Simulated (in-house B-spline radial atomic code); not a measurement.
Gd²⁺ (Z = 64, 62 electrons); electrons: [Xe] 4f7 5d1. It is put inside a hard spherical wall of varying radius. Level of theory: non-relativistic LDA (Slater, VWN5), spherical fractional occupations, point nucleus, hard spherical wall, basis-set limit. Computed with an in-house B-spline radial code. The runs are spin-unpolarised. Wanted, and plotted below: the outer orbital energies, on a scale that is linear within ±10 eV and logarithmic beyond.

The levels rise as the wall closes in: 5d goes from −15.9 eV at 8.44 bohr to 234.1 eV at 1.42 bohr and passes zero between 3 and 2.66 bohr. On compression 4f drops below 5p between 1.99 and 1.42 bohr and 4f drops below 5s between 1.99 and 1.42 bohr; in each crossing pair the level of higher l rises less. The fastest to rise is 5d (by 250.0 eV), the slowest 4f (by 127.8 eV): the wall presses hardest on the most extended orbitals.

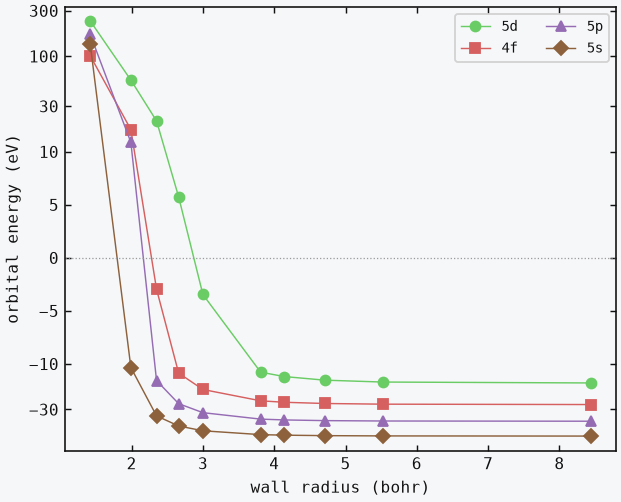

Timing: 10 timed runs behind this needed 0.07 to 0.13 s of wall time each (median 0.08 s), on one thread (processor not recorded).
